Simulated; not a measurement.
System: PtSeS (1T monolayer).

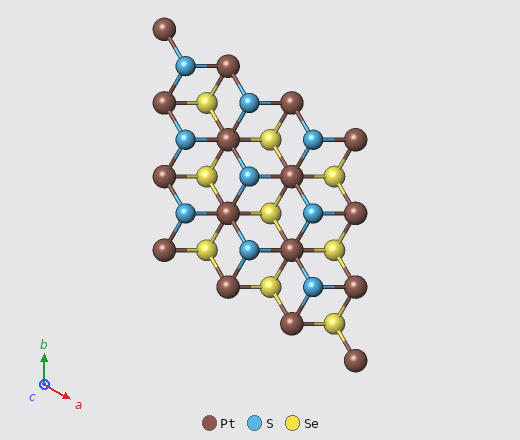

The structure (platinum brown, sulfur blue, selenium yellow). 3×3×1 cells are drawn. Some periodic images of atoms are drawn too.

The cell holds 3 atoms: 1 Pt, 1 S and 1 Se. Cell: a = 3.593 Å, b = 3.593 Å, c = 28.200 Å, α = 90.0°, β = 90.0°, γ = 120.0°. Vacuum lies along c.

```
Pt S Se
1.0
     3.59279    0.00000    0.00000
    -1.79639    3.11145    0.00000
     0.00000    0.00000   28.20000
Pt S Se
1 1 1
Direct
  0.00000 0.00000 0.50237
  0.33333 0.66667 0.54440
  0.66667 0.33333 0.45560
```

The structure was relaxed with LDA. The runs that relaxed it are not among those shown. Spin-orbit coupling is left out unless a run names it.

Gaps computed with an electronic-structure code without a self-energy: LDA 1.50 eV, LDA+SOC 1.35 eV and HSE06 2.35 eV.

Estimate the G0W0@LDA gap with 6×6×1 mesh, 375 empty bands, screening to 65 eV, PAW set soft_1 files.

About 2.64 eV: on its mesh the run moves the gap from 1.68 eV by +0.96 eV. Among the scalar-relativistic levels given, HSE06 is nearest (−0.29 eV). Spin-orbit coupling is not in that value; its −0.15 eV at the LDA level would bring it to about 2.49 eV. Bands and cutoff are finite, so the gap is not at the basis limit. The miss can reach some tenths of an eV and take either sign; the mesh is an error of its own. The mesh in the plane is coarse for a sheet; gap and any exciton binding can still move on denser ones. The runs have no spin polarisation. For a closed low-spin shell that is the natural state; where a d or f shell is open it is a constraint, and the gap is then not the crystal's own. With d states at the gap, one-shot GW leans hard on its start. The many-body steps are scalar-relativistic: spin-orbit coupling is not in them.

Wall times in the study that this comes from, which may hold more runs than are used here (PtSeS, 3 atoms, k-mesh 6×6×1, cutoff 420 eV), all on 4 threads of Arm Neoverse V2, shared host:

| run | level | empty bands | screening cutoff | frequencies | wall time |
| --- | --- | --- | --- | --- | --- |
| SCF and bands | LDA | – | – | – | 4.8 s |
| G0W0 | LDA | 375 | 65 eV | contour deformation | 2.9 min |
| SCF and bands | HSE06 | – | – | – | 88 s |
| SCF and bands | LDA, spin-orbit | – | – | – | 16 s |

[Paths, hosts, dates, memory and timing lines, banners, echoed tables and standing remarks are left out of the program output.]

[Logs are printed without paths, hosts, clocks, repeated set-up lines and the standing remarks that a program may print on its own settings, such as how far it seeks lower states.]

[Runs of the session that timed out or met a known fault of the program may be left out.]

[Cells called generated may have been cut or substituted from an entry of the Crystallography Open Database or the Materials Project.]

[Hosts, paths, dates, database ids (printed as entryN), source tags and the programs' standing remarks are cut or masked in the printed files.]
